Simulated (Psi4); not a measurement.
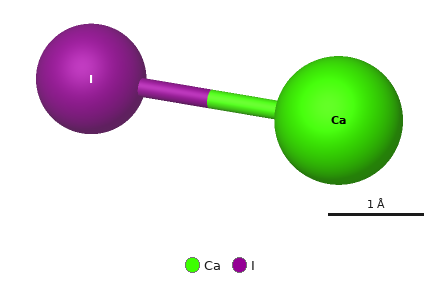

Fig. 1: The structure as given in the input (ball-and-stick view, seen at a tilt). Sticks mark near contacts.

Energy and gradient calculation, with input and output: CaI

- system: CaI, multiplicity 4
- method: SVWN5/def2-TZVPP, UKS (Psi4 1.11)

The run did not end well. The geometry is that of the parent species in another charge or spin state. The geometry comes from this level: PBE0-D4/def2-TZVP.

The input (calc.in):
```
memory 2200 mb

molecule m {
  0 4
  Ca
  I 1 r2

  r2 = 2.82484
  symmetry c1
  no_reorient
  no_com
}

set basis def2-TZVPP
set reference uks
set puream true
set e_convergence 1e-09
set d_convergence 1e-06
set scf_type pk
set dft_radial_points 99
set dft_spherical_points 590
set maxiter 100
set soscf true
set soscf_start_convergence 0.001

energy_value, wavefunction = gradient("scf", dft_functional={"name": "SVWN5", "x_functionals": {"LDA_X": {}}, "c_functionals": {"LDA_C_VWN": {}}}, return_wfn=True)
oeprop(wavefunction, "WIBERG_LOWDIN_INDICES", "DIPOLE", "LOWDIN_CHARGES")
print_variables()
```

Hardware: 1 thread of Intel Xeon @ 2.50GHz (Skylake/Cascade Lake), 189 GiB of memory available, shared host.

Run as:
```bash
psi4 -i calc.in -o calc.out -n 1
```

The program's output:
```
Psi4 1.11 release

gradient() will perform analytic gradient computation.

   => Loading Basis Set <=

    Name: DEF2-TZVPP
    Role: ORBITAL
    Keyword: BASIS

    !!!  WARNING: ECP capability is in beta. Please check occupations closely.  !!!

         ---------------------------------------------------------
                                   SCF
                              UKS Reference
                        1 Threads,   2098 MiB Core
         ---------------------------------------------------------

  ==> Geometry <==

    Molecular point group: c1
    Full point group: C_inf_v

    Geometry (in Angstrom), charge = 0, multiplicity = 4:

       Center              X                  Y                   Z               Mass
    ------------   -----------------  -----------------  -----------------  -----------------
         CA           0.000000000000     0.000000000000    -2.148325873700    39.962590863000
         I            0.000000000000     0.000000000000     0.676514126300   126.904471900000

  Running in c1 symmetry.

  Rotational constants: A = ************  B =      0.06951  C =      0.06951 [cm^-1]
  Rotational constants: A = ************  B =   2083.86485  C =   2083.86485 [MHz]
  Nuclear repulsion =   93.664988224111809

  Charge       = 0
  Multiplicity = 4
  Electrons    = 45
  Nalpha       = 24
  Nbeta        = 21

  ==> Algorithm <==

  SCF Algorithm Type is PK.
  DIIS enabled.
  MOM disabled.
  Fractional occupation disabled.
  Guess Type is SAD.
  Energy threshold   = 1.00e-09
  Density threshold  = 1.00e-06
  Integral threshold = 1.00e-12

  ==> Primary Basis <==

  Basis Set: DEF2-TZVPP
    Blend: DEF2-TZVPP
    Number of shells: 30
    Number of basis functions: 86
    Number of Cartesian functions: 98
    Spherical Harmonics?: true
    Max angular momentum: 3

  Core potential: DEF2-TZVPP
    Number of shells: 4
    Number of ECP primitives: 29
    Number of ECP core electrons: 28
    Max angular momentum: 3

  ==> DFT Potential <==

   => LibXC <=

    Version 7.1.2

   => Composite Functional: SVWN5 <=

    Slater exchange
    Vosko, Wilk & Nusair (VWN5)

    Deriv               =              1
    GGA                 =          FALSE
    Meta                =          FALSE

    Exchange Hybrid     =          FALSE
    MP2 Hybrid          =          FALSE

   => Exchange Functionals <=

    1.0000         XC_LDA_X

   => Correlation Functionals <=

    1.0000     XC_LDA_C_VWN

   => LibXC Density Thresholds  <==

    XC_LDA_C_VWN:  1.00E-15
    XC_LDA_X:  1.00E-15

   => Molecular Quadrature <=

    Radial Scheme          =       TREUTLER
    Pruning Scheme         =           NONE
    Nuclear Scheme         =       TREUTLER

    Blocking Scheme        =         OCTREE
    BS radius alpha        =              1
    Pruning alpha          =              1
    Radial Points          =             99
    Spherical Points       =            590
    Total Points           =         109477
    Total Blocks           =            981
    Max Points             =            256
    Max Functions          =             84
    Weights Tolerance      =       1.00E-15

  ==> Integral Setup <==

  Using in-core PK algorithm.
   Calculation information:
      Number of atoms:                   2
      Number of AO shells:              30
      Number of primitives:             64
      Number of atomic orbitals:        98
      Number of basis functions:        86

      Integral cutoff                 1.00e-12
      Number of threads:                 1

  Performing in-core PK
  Using 13998822 doubles for integral storage.
  We computed 97236 shell quartets total.
  Whereas there are 108345 unique shell quartets.

  ==> DiskJK: Disk-Based J/K Matrices <==

    J tasked:                  Yes
    K tasked:                   No
    wK tasked:                  No
    Memory [MiB]:             1524
    Schwarz Cutoff:          1E-12

  Cached 100.0% of DFT collocation blocks in 0.048 [GiB].

  Minimum eigenvalue in the overlap matrix is 4.9534175286E-03.
  Reciprocal condition number of the overlap matrix is 1.2270788025E-03.
    Using symmetric orthogonalization.

  ==> Pre-Iterations <==

  SCF Guess: Superposition of Atomic Densities via on-the-fly atomic UHF (no occupation information).

   -------------------------
    Irrep   Nso     Nmo
   -------------------------
     A         86      86
   -------------------------
    Total      86      86
   -------------------------

  ==> Iterations <==

                        Total Energy        Delta E     RMS |[F,P]|

   @UKS iter SAD:  -970.63877873250260   -9.70639e+02   0.00000e+00
   @UKS iter   1:  -972.60986479765893   -1.97109e+00   9.58430e-03 ADIIS/DIIS
   @UKS iter   2:  -972.50684209089457    1.03023e-01   1.15802e-02 ADIIS/DIIS
   @UKS iter   3:  -972.89698570898213   -3.90144e-01   1.35433e-03 ADIIS/DIIS
   @UKS iter   4:  -972.89116310050838    5.82261e-03   1.92718e-03 ADIIS/DIIS
   @UKS iter   5:  -972.89734322780146   -6.18013e-03   1.24781e-03 ADIIS/DIIS
   @UKS iter   6:  -972.90308695401222   -5.74373e-03   9.87077e-04 ADIIS/DIIS
   @UKS iter   7:  -972.89659945159008    6.48750e-03   1.31700e-03 SOKS, nmicro=5
   @UKS iter   8:  -972.90456778703685   -7.96834e-03   1.97644e-04 ADIIS/DIIS
   @UKS iter   9:  -972.87136759670091    3.32002e-02   2.35556e-03 SOKS, nmicro=5
[... 48 lines of further cycles ...]
   @UKS iter  58:  -972.91328800318274   -1.96835e-07   3.24185e-06 SOKS, nmicro=5
   @UKS iter  59:  -972.91328806392437   -6.07416e-08   2.48559e-06 SOKS, nmicro=5
   @UKS iter  60:  -972.91328809654885   -3.26245e-08   1.89817e-06 SOKS, nmicro=5
   @UKS iter  61:  -972.91328811626761   -1.97188e-08   1.52650e-06 SOKS, nmicro=5
   @UKS iter  62:  -972.91328812840572   -1.21381e-08   1.13731e-06 SOKS, nmicro=5
   @UKS iter  63:  -972.91328813626319   -7.85747e-09   9.97391e-07 SOKS, nmicro=5
   @UKS iter  64:  -972.91328814142776   -5.16457e-09   7.55206e-07 SOKS, nmicro=5
   @UKS iter  65:  -972.91328814486428   -3.43653e-09   6.66892e-07 SOKS, nmicro=5
   @UKS iter  66:  -972.91328814716815   -2.30386e-09   5.07428e-07 SOKS, nmicro=5
   @UKS iter  67:  -972.91328814872020   -1.55205e-09   4.51130e-07 SOKS, nmicro=5
```

What the run reported:

```csv
quantity,value
outcome,stopped at the time limit
wall time,5.1 min
peak memory,0.41 GiB
```

What went wrong:

The run was cut off by its time limit, so the output is incomplete.
